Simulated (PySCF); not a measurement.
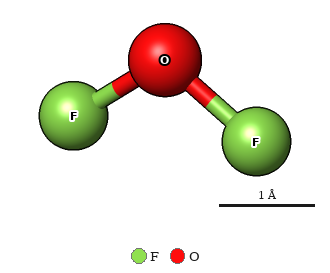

**Figure 1.** The starting structure (ball-and-stick view, seen at a tilt).

**Geometry relaxation of OF₂ (charge +1) (part 1 of 2)**

System: OF₂, charge +1, multiplicity 2.
Method: HF/3-21G, UHF (PySCF 2.14.0).

The run did not end well. The geometry comes from this level: PBE0-D4/def2-TZVP symmetrised.

Output:
```
#|     Arguments passed to driver run_optimizer():      |#
customengine              <pyscf.geomopt.geometric_solver.PySCFEngine object>
maxiter                   80
----------------------------------------------------------
Custom engine selected.
Bonds will be generated from interatomic distances less than 1.20 times sum of covalent radii
9 internal coordinates being used (instead of 9 Cartesians)
Internal coordinate system (atoms numbered from 1):
Distance 1-2
Distance 2-3
Angle 1-2-3
Translation-X 1-3
Translation-Y 1-3
Translation-Z 1-3
Rotation-A 1-3
Rotation-B 1-3
Rotation-C 1-3
<class 'geometric.internal.Distance'> : 2
<class 'geometric.internal.Angle'> : 1
<class 'geometric.internal.TranslationX'> : 1
<class 'geometric.internal.TranslationY'> : 1
<class 'geometric.internal.TranslationZ'> : 1
<class 'geometric.internal.RotationA'> : 1
<class 'geometric.internal.RotationB'> : 1
<class 'geometric.internal.RotationC'> : 1
> ===== Optimization Info: ====
> Job type: Energy minimization
> Maximum number of optimization cycles: 80
> Initial / maximum trust radius (Angstrom): 0.100 / 0.300
> Convergence Criteria:
> Will converge when all 5 criteria are reached:
>  |Delta-E| < 1.00e-06
>  RMS-Grad  < 3.00e-04
>  Max-Grad  < 4.50e-04
>  RMS-Disp  < 1.20e-03
>  Max-Disp  < 1.80e-03
> === End Optimization Info ===

Geometry optimization cycle 1
Cartesian coordinates (Angstrom)
 Atom        New coordinates             dX        dY        dZ
   F   0.920233  -0.280961   0.476503    0.000000  0.000000  0.000000
   O   0.000682   0.533266   0.058769    0.000000 -0.000000  0.000000
   F  -0.920807  -0.168126  -0.525995    0.000000  0.000000  0.000000

WARN: Mole.unit (angstrom) is changed to Bohr

WARN: HOMO -0.282662712199428 >= LUMO -0.282662712199428

converged SCF energy = -271.505450068884  <S^2> = 0.80820167  2S+1 = 2.0573786
--------------- UHF_Scanner gradients ---------------
         x                y                z
0 F    -0.0935522753     0.0812735043    -0.0426701628
1 O    -0.0001930946    -0.1510677184    -0.0166484978
2 F     0.0937453699     0.0697942140     0.0593186606
----------------------------------------------
cycle 1: E = -271.505450069  dE = -271.505  norm(grad) = 0.239698
Step    0 : Gradient = 1.384e-01/1.520e-01 (rms/max) Energy = -271.5054500689
Hessian Eigenvalues: 5.00000e-02 5.00000e-02 5.00000e-02 ... 2.50000e-01 6.79427e-01 6.79427e-01

Geometry optimization cycle 2
Cartesian coordinates (Angstrom)
 Atom        New coordinates             dX        dY        dZ
   F   0.997115  -0.303206   0.516448    0.076882 -0.022245  0.039945
   O   0.000727   0.568330   0.062633    0.000045  0.035064  0.003864
   F  -0.997734  -0.180945  -0.569804   -0.076927 -0.012819 -0.043809
converged SCF energy = -271.545814756404  <S^2> = 1.2791592  2S+1 = 2.4731835
--------------- UHF_Scanner gradients ---------------
         x                y                z
0 F    -0.0661794917     0.0634111625    -0.0295371528
1 O    -0.0001517599    -0.1187009078    -0.0130815165
2 F     0.0663312516     0.0552897453     0.0426186693
----------------------------------------------
cycle 2: E = -271.545814756  dE = -0.0403647  norm(grad) = 0.181128
Step    1 : Displace = 7.582e-02/8.945e-02 (rms/max) Trust = 1.000e-01 (=) Grad = 1.046e-01/1.194e-01 (rms/max) E (change) = -271.5458147564 (-4.036e-02) Quality = 1.595
Hessian Eigenvalues: 5.00000e-02 5.00000e-02 5.00000e-02 ... 1.61225e-01 2.83980e-01 6.79427e-01

Geometry optimization cycle 3
Cartesian coordinates (Angstrom)
 Atom        New coordinates             dX        dY        dZ
   F   1.108570  -0.380370   0.569437    0.111455 -0.077163  0.052989
   O   0.000907   0.708984   0.078134    0.000180  0.140654  0.015501
   F  -1.109369  -0.244435  -0.638294   -0.111635 -0.063491 -0.068490
converged SCF energy = -271.614262985487  <S^2> = 2.1868654  2S+1 = 3.1220925
--------------- UHF_Scanner gradients ---------------
         x                y                z
0 F    -0.0343918740     0.0343027107    -0.0152019725
1 O    -0.0000822966    -0.0643846870    -0.0070955486
2 F     0.0344741706     0.0300819762     0.0222975210
----------------------------------------------
cycle 3: E = -271.614262985  dE = -0.0684482  norm(grad) = 0.0968344
Step    2 : Displace = 1.442e-01/1.455e-01 (rms/max) Trust = 1.414e-01 (+) Grad = 5.591e-02/6.477e-02 (rms/max) E (change) = -271.6142629855 (-6.845e-02) Quality = 1.303
Hessian Eigenvalues: 5.00000e-02 5.00000e-02 5.00000e-02 ... 1.03601e-01 2.76302e-01 6.79427e-01

Geometry optimization cycle 4
Cartesian coordinates (Angstrom)
 Atom        New coordinates             dX        dY        dZ
   F   1.231018  -0.462963   0.627891    0.122448 -0.082593  0.058454
   O   0.001099   0.859149   0.094683    0.000192  0.150165  0.016549
   F  -1.232009  -0.312007  -0.713297   -0.122640 -0.067572 -0.075003
converged SCF energy = -271.640048236252  <S^2> = 2.544727  2S+1 = 3.3434874
--------------- UHF_Scanner gradients ---------------
         x                y                z
0 F    -0.0078464580     0.0084089944    -0.0034044830
1 O    -0.0000202632    -0.0158549403    -0.0017473007
2 F     0.0078667213     0.0074459459     0.0051517837
----------------------------------------------
cycle 4: E = -271.640048236  dE = -0.0257853  norm(grad) = 0.0232845
Step    3 : Displace = 1.563e-01/1.588e-01 (rms/max) Trust = 2.000e-01 (+) Grad = 1.344e-02/1.595e-02 (rms/max) E (change) = -271.6400482363 (-2.579e-02) Quality = 1.056
Hessian Eigenvalues: 5.00000e-02 5.00000e-02 5.00000e-02 ... 7.95364e-02 2.75318e-01 6.79427e-01

Geometry optimization cycle 5
Cartesian coordinates (Angstrom)
 Atom        New coordinates             dX        dY        dZ
   F   1.266337  -0.488816   0.644529    0.035319 -0.025853  0.016638
   O   0.001159   0.906522   0.099904    0.000061  0.047373  0.005221
   F  -1.267388  -0.333527  -0.735156   -0.035379 -0.021520 -0.021859
converged SCF energy = -271.642474546528  <S^2> = 2.592554  2S+1 = 3.3719751
--------------- UHF_Scanner gradients ---------------
         x                y                z
0 F    -0.0037769404     0.0040055112    -0.0016433906
1 O    -0.0000096450    -0.0075474575    -0.0008317704
2 F     0.0037865854     0.0035419463     0.0024751610
----------------------------------------------
cycle 5: E = -271.642474547  dE = -0.00242631  norm(grad) = 0.011121
Step    4 : Displace = 4.711e-02/4.766e-02 (rms/max) Trust = 2.828e-01 (+) Grad = 6.421e-03/7.593e-03 (rms/max) E (change) = -271.6424745465 (-2.426e-03) Quality = 1.375
Hessian Eigenvalues: 4.19439e-02 5.00000e-02 5.00000e-02 ... 5.00000e-02 2.73671e-01 6.79427e-01

Geometry optimization cycle 6
Cartesian coordinates (Angstrom)
 Atom        New coordinates             dX        dY        dZ
   F   1.298894  -0.511994   0.659937    0.032557 -0.023178  0.015409
   O   0.001213   0.948885   0.104573    0.000054  0.042363  0.004669
   F  -1.299999  -0.352711  -0.755233   -0.032611 -0.019184 -0.020077
converged SCF energy = -271.643596450219  <S^2> = 2.6308819  2S+1 = 3.3946322
--------------- UHF_Scanner gradients ---------------
         x                y                z
0 F    -0.0019538610     0.0020553239    -0.0008519850
1 O    -0.0000049461    -0.0038708421    -0.0004265873
2 F     0.0019588071     0.0018155181     0.0012785723
----------------------------------------------
cycle 6: E = -271.64359645  dE = -0.0011219  norm(grad) = 0.00571848
Step    5 : Displace = 4.276e-02/4.283e-02 (rms/max) Trust = 3.000e-01 (+) Grad = 3.302e-03/3.894e-03 (rms/max) E (change) = -271.6435964502 (-1.122e-03) Quality = 1.471
Hessian Eigenvalues: 2.05255e-02 5.00000e-02 5.00000e-02 ... 5.00000e-02 2.72574e-01 6.79427e-01

Geometry optimization cycle 7
Cartesian coordinates (Angstrom)
 Atom        New coordinates             dX        dY        dZ
   F   1.332860  -0.536346   0.675994    0.033967 -0.024352  0.016057
   O   0.001270   0.993422   0.109481    0.000057  0.044537  0.004908
   F  -1.334023  -0.372896  -0.776198   -0.034024 -0.020185 -0.020965
converged SCF energy = -271.644156617517  <S^2> = 2.6618572  2S+1 = 3.4128329
--------------- UHF_Scanner gradients ---------------
         x                y                z
0 F    -0.0008363388     0.0008450674    -0.0003684871
1 O    -0.0000020281    -0.0015874923    -0.0001749498
2 F     0.0008383668     0.0007424249     0.0005434369
----------------------------------------------
cycle 7: E = -271.644156618  dE = -0.000560167  norm(grad) = 0.00237687
Step    6 : Displace = 4.478e-02/4.481e-02 (rms/max) Trust = 3.000e-01 (=) Grad = 1.372e-03/1.597e-03 (rms/max) E (change) = -271.6441566175 (-5.602e-04) Quality = 1.361
Hessian Eigenvalues: 1.20301e-02 5.00000e-02 5.00000e-02 ... 5.00000e-02 2.71861e-01 6.79427e-01

Geometry optimization cycle 8
Cartesian coordinates (Angstrom)
 Atom        New coordinates             dX        dY        dZ
   F   1.357012  -0.553577   0.687421    0.024151 -0.017231  0.011426
   O   0.001311   1.024921   0.112952    0.000040  0.031499  0.003471
   F  -1.358214  -0.387164  -0.791096   -0.024191 -0.014268 -0.014898
converged SCF energy = -271.644320716067  <S^2> = 2.6791894  2S+1 = 3.422975
--------------- UHF_Scanner gradients ---------------
         x                y                z
0 F    -0.0003545114     0.0003159622    -0.0001608224
1 O    -0.0000007513    -0.0005884220    -0.0000648469
2 F     0.0003552626     0.0002724598     0.0002256693
----------------------------------------------
cycle 8: E = -271.644320716  dE = -0.000164099  norm(grad) = 0.000923684
Step    7 : Displace = 3.176e-02/3.179e-02 (rms/max) Trust = 3.000e-01 (=) Grad = 5.333e-04/5.920e-04 (rms/max) E (change) = -271.6443207161 (-1.641e-04) Quality = 1.349
Hessian Eigenvalues: 7.35158e-03 5.00000e-02 5.00000e-02 ... 5.00000e-02 2.70919e-01 6.79427e-01

Geometry optimization cycle 9
Cartesian coordinates (Angstrom)
 Atom        New coordinates             dX        dY        dZ
   F   1.372870  -0.564493   0.694967    0.015858 -0.010916  0.007546
   O   0.001336   1.044807   0.115144    0.000025  0.019887  0.002192
   F  -1.374098  -0.396135  -0.800834   -0.015883 -0.008971 -0.009738
converged SCF energy = -271.644359557452  <S^2> = 2.6886223  2S+1 = 3.428482
--------------- UHF_Scanner gradients ---------------
         x                y                z
0 F    -0.0001376711     0.0000755100    -0.0000676213
1 O    -0.0000001707    -0.0001341333    -0.0000147818
2 F     0.0001378418     0.0000586233     0.0000824031
----------------------------------------------
cycle 9: E = -271.644359557  dE = -3.88414e-05  norm(grad) = 0.000276885
Step    8 : Displace = 2.046e-02/2.068e-02 (rms/max) Trust = 3.000e-01 (=) Grad = 1.599e-04/1.710e-04 (rms/max) E (change) = -271.6443595575 (-3.884e-05) Quality = 1.267
Hessian Eigenvalues: 5.18733e-03 5.00000e-02 5.00000e-02 ... 5.00000e-02 2.69031e-01 6.79427e-01

Geometry optimization cycle 10
Cartesian coordinates (Angstrom)
 Atom        New coordinates             dX        dY        dZ
   F   1.380195  -0.568963   0.698516    0.007325 -0.004470  0.003549
   O   0.001346   1.052849   0.116030    0.000010  0.008041  0.000886
   F  -1.381433  -0.399707  -0.805269   -0.007336 -0.003571 -0.004435
converged SCF energy = -271.64436435796  <S^2> = 2.6922899  2S+1 = 3.4306209
--------------- UHF_Scanner gradients ---------------
         x                y                z
0 F    -0.0000621383    -0.0000084123    -0.0000351742
1 O     0.0000000320     0.0000244401     0.0000026938
2 F     0.0000621063    -0.0000160279     0.0000324804
----------------------------------------------
cycle 10: E = -271.644364358  dE = -4.80051e-06  norm(grad) = 0.000104608
Step    9 : Displace = 8.905e-03/9.286e-03 (rms/max) Trust = 3.000e-01 (=) Grad = 6.040e-05/7.190e-05 (rms/max) E (change) = -271.6443643580 (-4.801e-06) Quality = 1.191
Hessian Eigenvalues: 4.25783e-03 5.00000e-02 5.00000e-02 ... 5.00000e-02 2.59885e-01 6.79427e-01

Geometry optimization cycle 11
Cartesian coordinates (Angstrom)
 Atom        New coordinates             dX        dY        dZ
   F   1.382723  -0.569920   0.699804    0.002528 -0.000957  0.001289
   O   0.001348   1.054452   0.116207    0.000002  0.001603  0.000177
   F  -1.383963  -0.400353  -0.806734   -0.002530 -0.000647 -0.001465
converged SCF energy = -271.644364814247  <S^2> = 2.6932085  2S+1 = 3.4311564
--------------- UHF_Scanner gradients ---------------
         x                y                z
0 F    -0.0000438418    -0.0000287127    -0.0000273114
1 O     0.0000000810     0.0000627952     0.0000069208
2 F     0.0000437609    -0.0000340825     0.0000203906
----------------------------------------------
cycle 11: E = -271.644364814  dE = -4.56287e-07  norm(grad) = 0.000104766
Step   10 : Displace = 2.616e-03/2.994e-03 (rms/max) Trust = 3.000e-01 (=) Grad = 6.049e-05/6.318e-05 (rms/max) E (change) = -271.6443648142 (-4.563e-07) Quality = 1.384
Hessian Eigenvalues: 4.01282e-03 5.00000e-02 5.00000e-02 ... 5.00000e-02 1.68910e-01 6.79427e-01

Geometry optimization cycle 12
Cartesian coordinates (Angstrom)
 Atom        New coordinates             dX        dY        dZ
   F   1.385254  -0.570204   0.701168    0.002531 -0.000284  0.001364
   O   0.001349   1.054709   0.116235    0.000000  0.000257  0.000028
   F  -1.386494  -0.400327  -0.808126   -0.002531  0.000027 -0.001393
converged SCF energy = -271.644365229698  <S^2> = 2.6937722  2S+1 = 3.4314849
--------------- UHF_Scanner gradients ---------------
         x                y                z
0 F    -0.0000320221    -0.0000407762    -0.0000221169
1 O     0.0000001100     0.0000854717     0.0000094198
2 F     0.0000319121    -0.0000446954     0.0000126970
----------------------------------------------
cycle 12: E = -271.64436523  dE = -4.15451e-07  norm(grad) = 0.000117255
Step   11 : Displace = 2.364e-03/2.889e-03 (rms/max) Trust = 3.000e-01 (=) Grad = 6.770e-05/8.599e-05 (rms/max) E (change) = -271.6443652297 (-4.155e-07) Quality = 1.668
Hessian Eigenvalues: 3.94762e-03 5.00000e-02 5.00000e-02 ... 5.00000e-02 5.62366e-02 6.79427e-01

Geometry optimization cycle 13
Cartesian coordinates (Angstrom)
 Atom        New coordinates             dX        dY        dZ
   F   1.392994  -0.569804   0.705479    0.007740  0.000399  0.004310
   O   0.001347   1.052962   0.116043   -0.000002 -0.001747 -0.000193
   F  -1.394232  -0.398979  -0.812244   -0.007738  0.001348 -0.004118
converged SCF energy = -271.644366534576  <S^2> = 2.694838  2S+1 = 3.432106
--------------- UHF_Scanner gradients ---------------
         x                y                z
0 F    -0.0000087396    -0.0000633373    -0.0000117531
1 O     0.0000001639     0.0001277365     0.0000140776
2 F     0.0000085757    -0.0000643992    -0.0000023245
----------------------------------------------
cycle 13: E = -271.644366535  dE = -1.30488e-06  norm(grad) = 0.00015801
Step   12 : Displace = 7.312e-03/8.868e-03 (rms/max) Trust = 3.000e-01 (=) Grad = 9.123e-05/1.285e-04 (rms/max) E (change) = -271.6443665346 (-1.305e-06) Quality = 1.591
Hessian Eigenvalues: 3.36417e-03 2.67748e-02 5.00000e-02 ... 5.00000e-02 5.00000e-02 6.79427e-01

Geometry optimization cycle 14
Cartesian coordinates (Angstrom)
 Atom        New coordinates             dX        dY        dZ
   F   1.409784  -0.566932   0.715049    0.016790  0.002872  0.009570
   O   0.001337   1.045160   0.115183   -0.000010 -0.007802 -0.000860
   F  -1.411013  -0.394049  -0.820954   -0.016780  0.004930 -0.008710
converged SCF energy = -271.644369347576  <S^2> = 2.6961502  2S+1 = 3.4328706
--------------- UHF_Scanner gradients ---------------
         x                y                z
0 F     0.0000227353    -0.0000893874     0.0000027446
1 O     0.0000002255     0.0001759747     0.0000193937
2 F    -0.0000229608    -0.0000865873    -0.0000221383
----------------------------------------------
cycle 14: E = -271.644369348  dE = -2.813e-06  norm(grad) = 0.000219937
Step   13 : Displace = 1.658e-02/1.954e-02 (rms/max) Trust = 3.000e-01 (=) Grad = 1.270e-04/1.770e-04 (rms/max) E (change) = -271.6443693476 (-2.813e-06) Quality = 1.586
Hessian Eigenvalues: 2.27428e-03 1.62023e-02 5.00000e-02 ... 5.00000e-02 5.00000e-02 6.79427e-01
```

Cost: the PySCF run behind this (3 atoms in its input) lasted 4.2 s of wall time on one thread of Arm Neoverse V1. The host was shared, so the time is rough.
